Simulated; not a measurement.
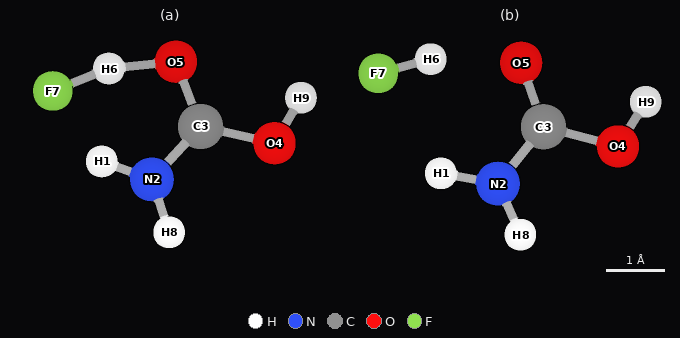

The structure of CH4FNO2 (started from a transition state, displaced along its imaginary mode) before (left) and after (right) a relaxation, at one scale.

A ball-and-stick model, seen at a tilt.

Method: RKS PBE0-D4/def2-TZVP. (force threshold 0.005 eV/Å; at most 200 steps)

Q: What changed between the two?

A: The atom that moves furthest after the best rigid fit is F7 (0.41 Å). By element the largest moves are F 0.41 Å, H 0.35 Å, N 0.13 Å, O 0.09 Å, C 0.05 Å. Near-neighbour distances that change, for instance: O5–H6 1.183 → 1.577 Å, H6–F7 1.076 → 0.961 Å, H1–N2 0.924 → 1.009 Å, C3–O5 1.251 → 1.224 Å. Bonds break, among them: O5–H6 (1.18 → 1.58 Å). Among the angles between lasting bonds that change: H1–N2–C3 111.4° → 117.8°, N2–C3–O4 118.8° → 113.0°, N2–C3–O5 119.9° → 125.1°. After 10 geometry steps the energy has fallen by 18.9 kcal/mol. Largest force component: 6.8 eV/Å at the start, 0.0021 eV/Å at the end. Cost: 23 s on 4 threads of Arm Neoverse V1, with other jobs on the host.
